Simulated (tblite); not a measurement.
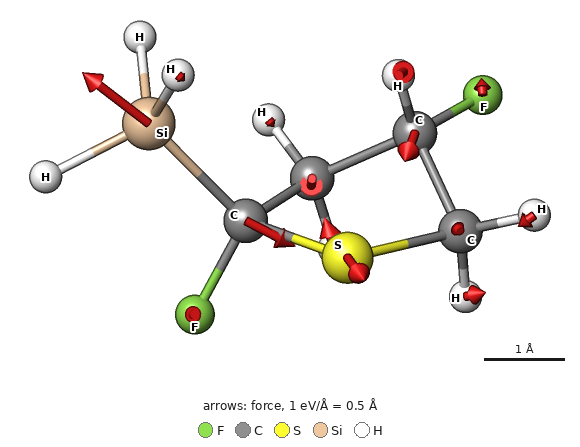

Starting geometry of C4H8F2SSi with the computed forces as red arrows. The picture is a ball-and-stick view, seen from a free direction.

Method: tblite 0.8.0, GFN2-xTB geometry optimisation, gas phase. 

Q: Is this structure relaxed? If not, where do the atoms go?

A: It isn't relaxed: the largest force vector, on the Si atom, is 2.27 eV/Å. The final displacements have little in common with the starting forces (cosine between the two patterns 0.10). After 106 geometry steps the energy has fallen by 11.6 kcal/mol. The largest move after the best rigid fit is that of an H atom, 1.15 Å. Largest moves by element: H 1.15 Å, F 0.51 Å, S 0.31 Å, C 0.19 Å, Si 0.11 Å. Some distances before and after: C–Si 1.847 → 1.927 Å, C–H 1.123 → 1.094 Å, C–S 1.822 → 1.848 Å, C–F 1.354 → 1.375 Å. Among the angles between lasting bonds that change: C–Si–H 114.8° → 105.4°, F–C–H 113.6° → 106.5°, C–C–S 97.3° → 103.7°. Among other motions, torsion angles change about C–Si by about 55°. The run took 1.3 s on 1 thread of Arm Neoverse N1, on a shared host.
